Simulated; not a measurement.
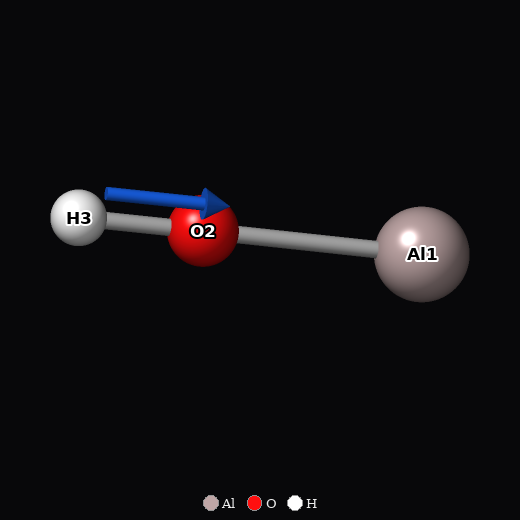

The arrows show one normal mode. Harmonic vibrations computed with RKS PBE0-D4/def2-TZVP at a stationary point of the same level.

**What kind of motion is it?**

Mostly O–H stretching.

**At what wavenumber does it lie?**

4024 cm⁻¹; it is mode 4 of 4 counted from the lowest.

Run time: the PBE0-D4/def2-TZVP vibrational analysis behind this (3 atoms in its input) needed 3.7 s on 2 threads (processor not recorded). The program was a development build.
